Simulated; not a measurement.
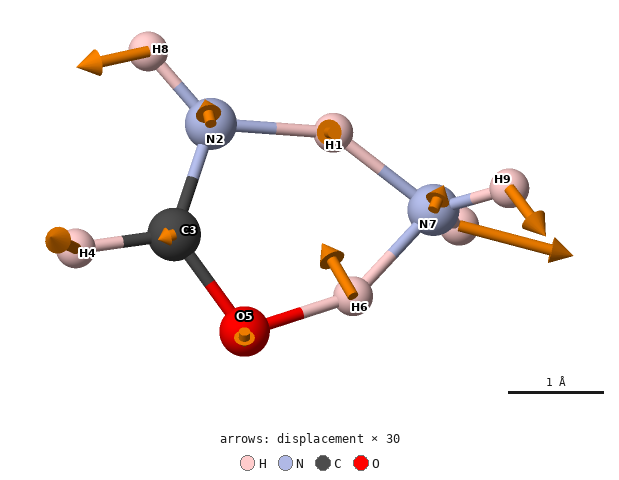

A constrained relaxation of CH$_{6}$N$_{2}$O. The starting structure is drawn; orange arrows show the displacements, 30 times their true length. The two geometries are superimposed by the best rigid fit.

A ball-and-stick model, seen at a tilt.

The reaction that was planned forms O5–H6, H1–N7 and breaks H1–N2, H6–N7 (atoms numbered from 1 in input order).

Method: RKS PBE0-D4/def2-SVP. (held fixed: the distance between atoms 5 (O) and 6 (H), the distance between atoms 1 (H) and 7 (N), the distance between atoms 1 (H) and 2 (N), the distance between atoms 6 (H) and 7 (N), counting from 1; force threshold 0.08 eV/Å; at most 120 steps)

Which element moves most?

Hydrogen: up to 0.042 Å, against 0.012 Å for nitrogen.

What happened in the run?

The atom that moves furthest after the best rigid fit is an H atom (0.042 Å). Largest moves by element: H 0.042 Å, N 0.012 Å, O 0.008 Å, C 0.006 Å. Near-neighbour distances that change, for instance: C–N 1.292 → 1.306 Å, H–N 1.008 → 1.019 Å, C–H 1.101 → 1.111 Å, C–O 1.262 → 1.268 Å. The optimiser took 3 steps.

The PBE0-D4/def2-SVP run behind this (10 atoms in its input) needed 3.1 s (wall time) on 4 threads (processor not recorded). The program was a development build.
